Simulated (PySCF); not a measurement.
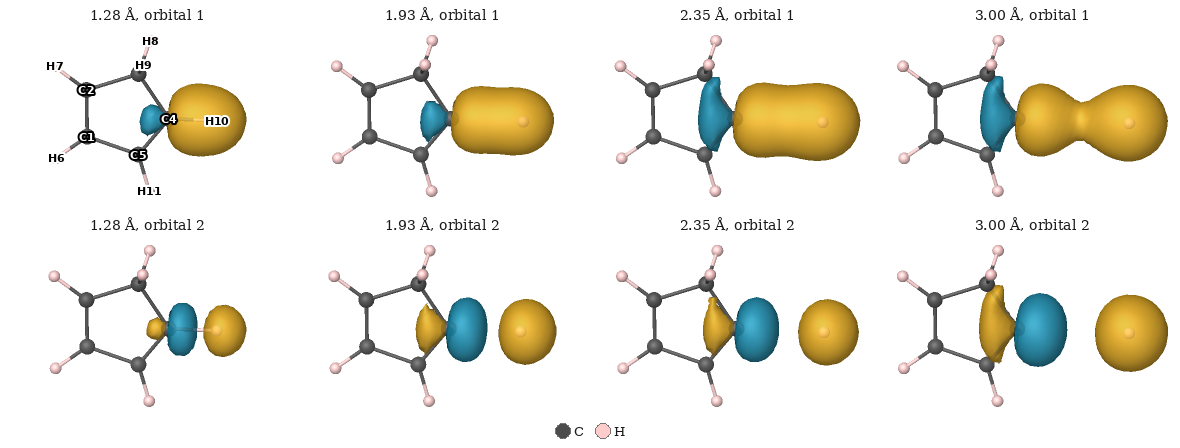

C5H6, SMILES `C1=CCC=C1`. Rigid stretch of the C4–H10 bond. The two CASSCF(2,2) natural orbitals nearest half filling (orbital 1 the more occupied).

Method: 6-31G* basis; geometry: GFN2-xTB; program: PySCF. No frequency check shows the geometry to be a minimum.

Input

```python
import numpy as np
from pyscf import gto, scf, mcscf

mol = gto.M(atom='''
C      0.98512     0.72407     0.00015
C     -0.27902     1.16536    -0.00033
C     -1.21227    -0.00013     0.00036
C     -0.27883    -1.16540    -0.00011
C      0.98526    -0.72391     0.00000
H      1.87829     1.32323     0.00064
H     -0.61715     2.18537    -0.00065
H     -1.86218    -0.00013     0.87793
H     -1.86229    -0.00014    -0.87762
H     -0.61676    -2.18535    -0.00053
H      1.87853    -1.32286    -0.00021
''', basis='6-31g*', charge=0, spin=0, verbose=4)
# stretch the bond between atoms 4 and 10, from long to short, fragments rigid
a, b, move = 3, 9, [9]
xyz = mol.atom_coords(unit='Angstrom')
u = xyz[b] - xyz[a]
r0 = np.linalg.norm(u)
rows, last, dm_u = [], None, None
for r in [3.0, 2.35, 1.93, 1.66, 1.44, 1.28, 1.18, 1.07, 0.98]:
    new = xyz.copy()
    new[move] += u / r0 * (r - r0)
    m = mol.set_geom_(new, unit='Angstrom', inplace=False)
    rhf = scf.RHF(m).density_fit(auxbasis='def2-universal-jkfit').run()
    uhf = scf.UHF(m).density_fit(auxbasis='def2-universal-jkfit').newton()
    if dm_u is None:
        c = rhf.mo_coeff
        h = m.nelectron // 2 - 1
        ca, cb = c.copy(), c.copy()
        ca[:, h], cb[:, h] = (c[:, h] + c[:, h + 1]) / 2**.5, (c[:, h] - c[:, h + 1]) / 2**.5
        dm_u = np.array([x[:, :h + 1] @ x[:, :h + 1].T for x in (ca, cb)])
    uhf.kernel(dm0=dm_u)
    for _ in range(3):
        c, _, stable, _ = uhf.stability(return_status=True)
        if stable:
            break
        uhf.kernel(c, uhf.mo_occ)
    dm_u = uhf.make_rdm1()
    mc = mcscf.CASSCF(rhf, 2, 2)
    mc.natorb = True
    mc.fix_spin_(ss=0)
    guess = mcscf.addons.make_natural_orbitals(uhf)[1] if last is None else mcscf.project_init_guess(mc, last.mo_coeff, last.mol)
    mc.kernel(guess)
    last = mc
    act = slice(mc.ncore, mc.ncore + mc.ncas)
    print('r %.3f  RHF %.6f  UHF %.6f  <S^2> %.3f  CASSCF %.6f  occupations' % (r, rhf.e_tot, uhf.e_tot, uhf.spin_square()[0], mc.e_tot), mc.mo_occ[act].round(4))
    rows.append((new, rhf.e_tot, uhf.e_tot, uhf.spin_square()[0], mc.e_tot, mc.mo_occ[act], mc.mo_coeff[:, act], dm_u[0] - dm_u[1], rhf.converged and uhf.converged and mc.converged))
    np.savez('result.npz', **{k: [row[i] for row in rows] for i, k in enumerate('xyz rhf uhf s2 cas occ c spin ok'.split())})
```

Run with:

```sh
OMP_NUM_THREADS=1 python input.py
```

The run took 3.4 min on 1 thread of Arm Neoverse V1, with other jobs on the host, peak memory 0.41 GiB.

**How do the occupations change along the stretch?**

1.28 Å: 1.97 and 0.03; 1.93 Å: 1.82 and 0.18; 2.35 Å: 1.60 and 0.40; 3.00 Å: 1.27 and 0.73. At the longest distance computed (3.00 Å) they are 1.27 and 0.73, and the effective number of unpaired electrons is 1.7.

UHF's ⟨S²⟩ passes 1 along the scan (up to 1.55), so it also polarises electrons outside the stretched bond; its energy lowering isn't due to that bond alone.

UHF already breaks spin symmetry near equilibrium here (⟨S²⟩ = 0.40 at 1.07 Å), for reasons apart from this bond.

**How much energy does the stretch cost?**

By CASSCF, 4.7 eV from the lowest point of the scan (1.07 Å) to 3.00 Å; RHF gives 8.0 eV from its own lowest point. The fragments aren't relaxed and dynamic correlation is missing, so this isn't a bond dissociation energy.
